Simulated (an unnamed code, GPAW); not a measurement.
# The basis that the transmission of C2 in line between two W chains needs, part 3 of 3

How well does C2 in line between two W chains conduct at low bias, and how far do basis and functional move the answer?

GPAW 26.7.0 and the unnamed code; unnamed-code plane waves; Landauer transmission by layers, zero bias (the session's first sound run).

So far, transmission at the Fermi level (one spin): step 2 (plane waves, PBE) 2.04; step 3 (GPAW, dzp, PBE, GPAW) 2.02; step 4 (GPAW, szp: basis = "szp(dzp)", PBE, GPAW) 2.02; step 5 (GPAW, sz: basis = "sz(dzp)", PBE, GPAW) 2.00; step 6 (LDA in the dzp basis: xc = "LDA") 2.02.

## (9) Broadening 0.001: eta = 0.001

The broadening keeps the Green's functions finite; too large a value absorbs electrons where channels are open and leaks them where none are.

This step: GPAW LCAO, PAW setups; Landauer transmission from Green's functions with principal layers (ASE), zero bias (GPAW 26.7.0).

run.py reads:

```python
import json
import numpy as np
from ase import Atoms
from ase.transport.calculators import TransportCalculator
from gpaw import GPAW, FermiDirac
from gpaw.lcao.tools import get_lcao_hamiltonian
from scipy.linalg import eigh

# The junction with lead layers at both ends, along the third cell vector
device = Atoms(
    ['W', 'W', 'W', 'W', 'W', 'W', 'W', 'C', 'C', 'W', 'W', 'W', 'W', 'W', 'W', 'W'],
    positions=[
        [4.50000, 4.50000, 1.12500],
        [4.50000, 4.50000, 3.37500],
        [4.50000, 4.50000, 5.62500],
        [4.50000, 4.50000, 7.87500],
        [4.50000, 4.50000, 10.12500],
        [4.50000, 4.50000, 12.37500],
        [4.50000, 4.50000, 14.62500],
        [4.50000, 4.50000, 16.37290],
        [4.50000, 4.50000, 17.61290],
        [4.50000, 4.50000, 19.36080],
        [4.50000, 4.50000, 21.61080],
        [4.50000, 4.50000, 23.86080],
        [4.50000, 4.50000, 26.11080],
        [4.50000, 4.50000, 28.36080],
        [4.50000, 4.50000, 30.61080],
        [4.50000, 4.50000, 32.86080]],
    cell=[[9.0, 0.0, 0.0], [0.0, 9.0, 0.0], [0.0, 0.0, 33.9858]],
    pbc=True)

# One principal layer of the lead: the first 5 atoms of the device
lead = Atoms(
    ['W', 'W', 'W', 'W', 'W'],
    positions=[
        [4.50000, 4.50000, 1.12500],
        [4.50000, 4.50000, 3.37500],
        [4.50000, 4.50000, 5.62500],
        [4.50000, 4.50000, 7.87500],
        [4.50000, 4.50000, 10.12500]],
    cell=[[9.0, 0.0, 0.0], [0.0, 9.0, 0.0], [0.0, 0.0, 11.25]],
    pbc=True)

settings = dict(mode='lcao', basis='dzp', xc='PBE', h=0.2,
                occupations=FermiDirac(0.1), maxiter=250,
                mixer=dict(beta=0.1, nmaxold=8, weight=100.0),
                convergence=dict(density=0.0001))
energies = np.arange(-2, 2 + 1e-9, 0.05)
eta = 0.001
n1, n2 = 1, 1
# k and -k transmit alike, so half of the mesh across the current serves
mesh = [(i, j) for i in range(n1) for j in range(n2) if (i, j) <= (-i % n1, -j % n2)]
weights = np.array([1 if (i, j) == (-i % n1, -j % n2) else 2 for i, j in mesh]) / (n1 * n2)

# [... helper functions left out ...]
fermi_lead = ground_state(lead, (1, 1, 10), 'lead.txt')
fermi_device = ground_state(device, (1, 1, 3), 'device.txt')
# [... loop over the mesh left out, but for ...]
        # Shift the lead onto the potential of the device's first layer
        shift = ((H[:, 0, 0] - H0[:, 0, 0]) / S0[0, 0]).real.mean()
# [...]
kT = 8.617333e-5 * 300
bias = [0.1, 0.2, 0.5, 1.0, 1.5, 2.0]
# [... integrals and printing left out ...]
```

Run with:

```sh
> OMP_NUM_THREADS=1 OPENBLAS_NUM_THREADS=2 python run.py
```

Log:

```text
basis functions: device 432, principal layer 145
Fermi level: lead -2.6609 eV, device -2.7798 eV; lead shifted by -0.0056 eV
largest coupling past the next layer 7.88e-06 eV, largest misfit of the first layer 0.128 eV
  E-E_F (eV)   T (one spin)  [channel counts left out]
    -2.000    1.9292e+00
    -1.950    1.9344e+00
    -1.900    1.9375e+00
    -1.850    1.9386e+00
    -1.800    1.9379e+00
    -1.750    1.9355e+00
    -1.700    1.9325e+00
    -1.650    1.9273e+00
    -1.600    1.9218e+00
    -1.550    1.9156e+00
    -1.500    1.9090e+00
    -1.450    1.9022e+00
    -1.400    1.8956e+00
    -1.350    1.8893e+00
    -1.300    1.8839e+00
    -1.250    1.8789e+00
[...]
1.650    1.2108e+00
     1.700    7.3189e-01
     1.750    5.4359e-02
     1.800    5.3449e-02
     1.850    5.2522e-02
     1.900    5.1608e-02
     1.950    5.0671e-02
     2.000    4.9700e-02
conductance at 300 K: 2.0055 G0 a cell; thermopower -0.1342 uV/K
current from the zero-bias T(E) at 0.1 V: 15.538 uA
current from the zero-bias T(E) at 0.2 V: 31.069 uA
current from the zero-bias T(E) at 0.5 V: 77.562 uA
current from the zero-bias T(E) at 1.0 V: 154.37 uA
current from the zero-bias T(E) at 1.5 V: 229.89 uA
current from the zero-bias T(E) at 2.0 V: 304.05 uA
```

Numbers from this step:

| Quantity | Value |
| --- | --- |
| conductance | 2.006 G₀ |
| largest coupling past the next principal layer | 7.88e-6 eV |
| largest misfit of the first principal layer | 0.1281 eV |
| shift that aligns the lead | -0.005640 eV |
| transmission at the Fermi level (one spin) | 2.006 |

One spin. Transmission, zone mean against energy, zero at the Fermi level:

```
energy (eV)  transmission, zone mean
    -2.0000                     1.93
    -1.7500                     1.94
    -1.5000                     1.91
    -1.2500                     1.88
    -1.0000                     1.87
    -0.7500                     1.90
    -0.5000                     1.95
    -0.2500                     1.99
     0.0000                     2.01
     0.1000                     2.01
     0.2500                     2.01
     0.5000                     1.99
     0.7500                     1.96
     1.0000                     1.92
     1.2500                     1.86
     1.5000                     1.64
     1.7500                   0.0544
     2.0000                   0.0497
```

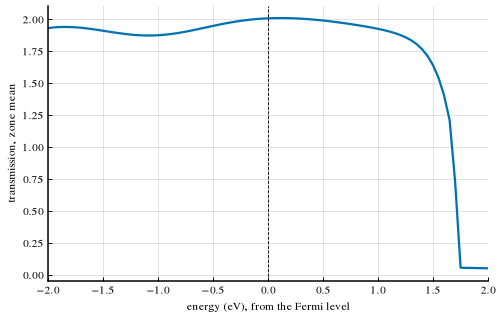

Transmission, zone mean against energy.

Not self-consistent under bias; the bias window is split evenly. The current through one cell, from the zero-bias transmission by bias:

```
bias (V)  current through one cell, from the zero-bias transmission (μA)
   0.100                                                            15.5
   0.200                                                            31.1
   0.500                                                            77.6
   1.000                                                             154
   1.500                                                             230
   2.000                                                             304
```

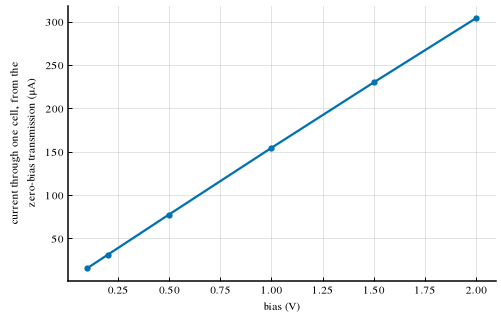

Current through one cell, from the zero-bias transmission against bias.

The transmission of the three most open eigenchannels by energy, zero at the Fermi level:

```
energy (eV)  channel 1  channel 2  channel 3
     -2.000      0.929      0.929     0.0708
     -1.800      0.931      0.931     0.0755
     -1.600      0.921      0.921     0.0793
     -1.400      0.906      0.906     0.0833
     -1.200      0.894      0.894     0.0868
     -1.000      0.892      0.892     0.0893
     -0.800      0.901      0.901     0.0907
     -0.600      0.918      0.918     0.0912
     -0.400      0.936      0.936     0.0908
     -0.200      0.950      0.950     0.0896
      0.000      0.958      0.958     0.0875
      0.200      0.960      0.960     0.0845
      0.400      0.957      0.957     0.0808
      0.600      0.950      0.950     0.0763
      0.800      0.940      0.940     0.0713
      1.000      0.927      0.927     0.0663
      1.200      0.906      0.906     0.0615
      1.400      0.852      0.852     0.0571
      1.600      0.673      0.673     0.0535
      1.800     0.0503    0.00314     1.9e-5
      2.000     0.0472    0.00252     4.8e-6
```

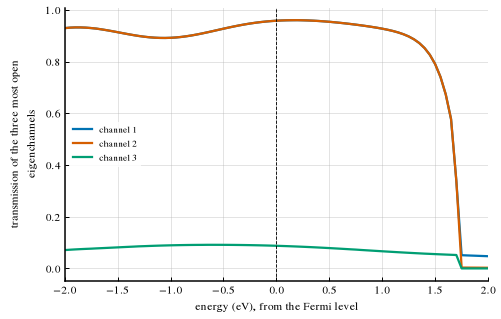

Transmission of the three most open eigenchannels against energy.

The conductance, 2.01 G₀, lies 0.9 % below that of the dzp run.

## (10) Basis sz(dzp), functional LDA

A smaller basis is cheaper in every inversion. The functional moves levels against the Fermi level.

Edit run.py of step 9 so:

```diff
@@ -43,3 +43,3 @@
 
-settings = dict(mode='lcao', basis='dzp', xc='PBE', h=0.2,
+settings = dict(mode='lcao', basis='sz(dzp)', xc='LDA', h=0.2,
                 occupations=FermiDirac(0.1), maxiter=250,
@@ -48,3 +48,3 @@
 energies = np.arange(-2, 2 + 1e-9, 0.05)
-eta = 0.001
+eta = 0.0001
 n1, n2 = 1, 1
```

Log:

```text
basis functions: device 190, principal layer 65
Fermi level: lead -2.9467 eV, device -3.1394 eV; lead shifted by 0.0100 eV
largest coupling past the next layer 8.09e-06 eV, largest misfit of the first layer 0.085 eV
  E-E_F (eV)   T (one spin)  [channel counts left out]
    -2.000    1.9083e+00
    -1.950    1.9157e+00
    -1.900    1.9209e+00
    -1.850    1.9241e+00
    -1.800    1.9254e+00
    -1.750    1.9250e+00
    -1.700    1.9238e+00
    -1.650    1.9202e+00
    -1.600    1.9160e+00
    -1.550    1.9109e+00
    -1.500    1.9051e+00
    -1.450    1.8989e+00
    -1.400    1.8925e+00
    -1.350    1.8861e+00
    -1.300    1.8800e+00
    -1.250    1.8744e+00
[...]
1.650    1.7826e+00
     1.700    1.7319e+00
     1.750    1.6586e+00
     1.800    1.5361e+00
     1.850    1.2531e+00
     1.900    4.2262e-02
     1.950    4.0260e-02
     2.000    3.9286e-02
conductance at 300 K: 1.9977 G0 a cell; thermopower -0.2822 uV/K
current from the zero-bias T(E) at 0.1 V: 15.477 uA
current from the zero-bias T(E) at 0.2 V: 30.947 uA
current from the zero-bias T(E) at 0.5 V: 77.251 uA
current from the zero-bias T(E) at 1.0 V: 153.73 uA
current from the zero-bias T(E) at 1.5 V: 229.01 uA
current from the zero-bias T(E) at 2.0 V: 303.23 uA
```

Numbers from this step:

```yaml
conductance: 1.998 G₀
largest_coupling_past_the_next_principal_layer: 8.09e-6 eV
largest_misfit_of_the_first_principal_layer: 0.08518 eV
shift_that_aligns_the_lead: 0.009971 eV
basis_functions_of_the_junction: 190
basis_functions_of_a_principal_layer: 65
transmission_at_the_fermi_level_one_spin: 1.998
```

One spin. Transmission, zone mean against energy, zero at the Fermi level:

```
energy (eV)  transmission, zone mean
    -2.0000                     1.91
    -1.7500                     1.93
    -1.5000                     1.91
    -1.2500                     1.87
    -1.0000                     1.86
    -0.7500                     1.88
    -0.5000                     1.92
    -0.2500                     1.97
     0.0000                     2.00
     0.2500                     2.01
     0.5000                     2.00
     0.7500                     1.98
     1.0000                     1.95
     1.2500                     1.93
     1.5000                     1.87
     1.7500                     1.66
     2.0000                   0.0393
```

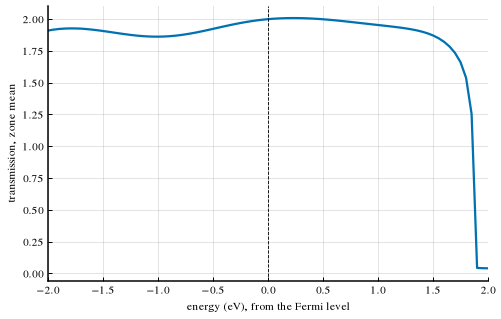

Transmission, zone mean against energy.

Not self-consistent under bias; the bias window is split evenly. The current through one cell, from the zero-bias transmission by bias:

```
bias (V)  current through one cell, from the zero-bias transmission (μA)
   0.100                                                            15.5
   0.200                                                            30.9
   0.500                                                            77.3
   1.000                                                             154
   1.500                                                             229
   2.000                                                             303
```

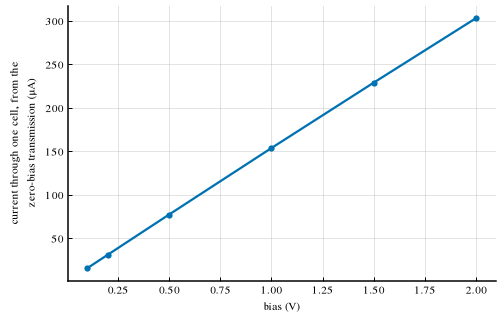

Current through one cell, from the zero-bias transmission, plotted against bias.

Transmission of the three most open eigenchannels against energy, zero at the Fermi level:

```
energy (eV)  channel 1  channel 2  channel 3
     -2.000      0.923      0.923     0.0614
     -1.800      0.929      0.929     0.0669
     -1.600      0.922      0.922     0.0708
     -1.400      0.909      0.909     0.0743
     -1.200      0.896      0.896     0.0773
     -1.000      0.890      0.890     0.0793
     -0.800      0.896      0.896     0.0805
     -0.600      0.911      0.911     0.0809
     -0.400      0.930      0.930     0.0805
     -0.200      0.948      0.948     0.0791
      0.000      0.960      0.960     0.0769
      0.200      0.966      0.966     0.0738
      0.400      0.966      0.966     0.0700
      0.600      0.961      0.961     0.0658
      0.800      0.954      0.954     0.0612
      1.000      0.947      0.947     0.0566
      1.200      0.939      0.939     0.0523
      1.400      0.925      0.925     0.0484
      1.600      0.887      0.887     0.0450
      1.800      0.747      0.747     0.0418
      2.000     0.0384     9.2e-4    1.3e-10
```

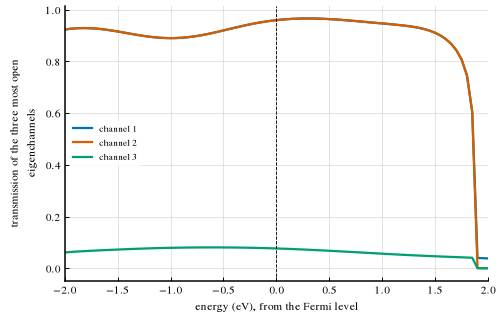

Transmission of the three most open eigenchannels against energy.

The conductance, 2.00 G₀, lies 1.2 % below that of the dzp run.

## (11) What came out

```
conductance                                        : 2.02 G₀
transmission at the Fermi level, mean of the spins : 2.02
thermopower                                        : about 0 (under 1.5 μV/K)
```

In words: In the dzp basis the junction conducts 2.02 G₀ at 300 K, with T = 2.02 a spin at the Fermi level; the sz basis reaches that conductance within 10 %. Plane waves (PBE) give T = 2.04 there. At the Fermi level the three most open eigenchannels pass 0.97, 0.97 and 0.088. Measured against the first run (pw-pbe), the nearest curve is that of sz (r.m.s. 0.13) and the farthest that of dzp (0.26). Wall time: 2051 s (pw-pbe), on a shared host. The geometry was built from estimated bond lengths and not relaxed, so the numbers describe this model structure. The run had no spin polarisation, so a magnetic state, which chains and small molecules with open shells often have, wasn't tested. Spin-orbit coupling is left out, which matters for the heavy atoms here. An evenly spaced straight chain is an idealisation: free chains tend to dimerise, zigzag or, where a band edge lies near the Fermi level, turn magnetic. The currents use the zero-bias T(E) throughout, which holds only while the bias is small against the distance to the nearest feature. The energy step is wider than the thermal energy, so the conductance and thermopower rest on interpolation of T(E).

[Logs are printed without paths, hosts, clocks, repeated set-up lines and the standing remarks that a program may print on its own settings, such as how far it seeks lower states.]

[Hosts, paths, dates, database ids (printed as entryN), source tags and the programs' standing remarks are cut or masked in the printed files.]
